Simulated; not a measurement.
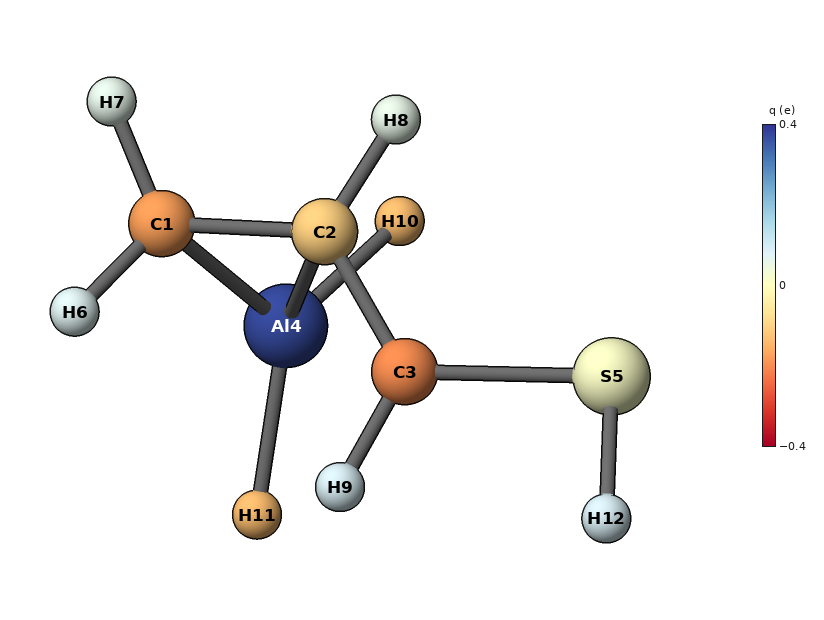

Atoms are coloured by their Mulliken charges. The geometry was computed by an optimisation with PBE-D4/def2-SVP. No frequency run is at hand to confirm it as a minimum. Method: RKS PBE-D4/def2-SVP.

List the Mulliken charges.

```
atom  value (e)
  C1      −0.18
  C2      −0.10
  C3      −0.20
 Al4       0.37
  S5       0.01
  H6       0.07
  H7       0.06
  H8       0.06
  H9       0.09
 H10      −0.13
 H11      −0.13
 H12       0.08
```

Mulliken values depend strongly on the basis set and can even reverse the polarity of a bond.

Timing: the run behind this (12 atoms in its input) took 57 s of wall time on 4 threads of Arm Neoverse V2. The host was shared with other jobs. The program was a development build.
